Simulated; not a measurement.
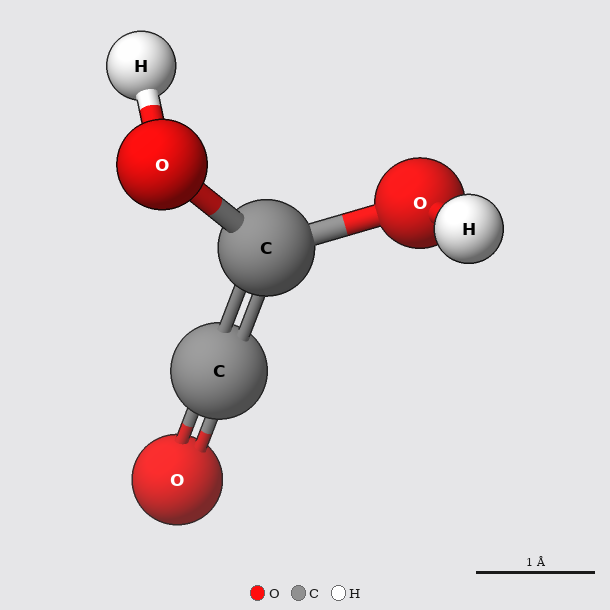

The structure as it stands in the input.

Input:

```yaml
crystal:
  periodic: [false, false, false]
  atoms:
    - {symbol: O, position_ang: [0.686451, -2.025310, 1.192151]}
    - {symbol: C, position_ang: [0.363525, -1.064883, 0.620967]}
    - {symbol: C, position_ang: [-0.002219, 0.022928, -0.025929]}
    - {symbol: O, position_ang: [-1.086229, 0.737911, 0.394229]}
    - {symbol: O, position_ang: [0.701381, 0.439181, -1.118867]}
    - {symbol: H, position_ang: [-1.813897, 0.598373, -0.224472]}
    - {symbol: H, position_ang: [1.212286, 1.223700, -0.883780]}
basis:
  gaussian: {orbitals: "6-31G*"}
hamiltonian: {xc: {name: revPBE}, dispersion: d4}
md: {timestep: 1 fs, n_steps: 50, ensemble: nvt_nose_hoover, temperature: 1500, initial_velocities: maxwell_boltzmann, seed: 411}
```

Command:

```sh
dft run in.yaml --threads 2 --pin off --events-out ev --progress --plain --max-ram 4352MiB
```

What the program printed (its end):

```
mean field -8242.16515466 eV, -302.8939826936 hartree, gradient 2.0e-5 eV, S^2 0.000000; 1 other end points of the search recorded, 0 dependent functions left out
the calculation of the forces begins
reference -8242.16517625 eV, -302.8939834870 hartree; 19, 19 occupied and 60, 60 virtual orbitals, 819 factors
md step    50: t =    50.00 fs  T =   659.5 K  F+E_penalty+E_count = -8242.54976577 eV  E_kin = 0.426215 eV  conserved = -8242.18294041 eV  (28 SCF iters, 5 dispersion substeps)
Total energy: -8242.54978737 eV, -302.9081176848 hartree
Atom 0 at     0.786290    -1.997642     1.111373 Å, force     1.708080    -4.479863     2.362189 eV/Å
Atom 1 at     0.285197    -1.073867     0.660232 Å, force    -0.820700     3.033721    -1.428931 eV/Å
Atom 2 at    -0.048522    -0.026595    -0.053506 Å, force    -3.011533     0.977462     2.078786 eV/Å
Atom 3 at    -1.131557     0.830945     0.381852 Å, force     5.065648    -0.095905     3.799968 eV/Å
Atom 4 at     0.739471     0.359768    -1.039183 Å, force     0.689022    -0.418039    -2.634962 eV/Å
Atom 5 at    -1.706337     0.681385    -0.271598 Å, force    -4.681837    -0.659587    -4.523141 eV/Å
Atom 6 at     1.120022     1.182499    -0.762125 Å, force     1.051321     1.642210     0.346091 eV/Å
Dipole moment:    -0.082601     0.294262    -0.184320 e Å
```

The run converged.

Timing: the run behind this (7 atoms in its input) took 73 s of wall time on 2 threads of Intel Xeon Platinum 8259CL. The host was shared with other jobs. The program was a development build.
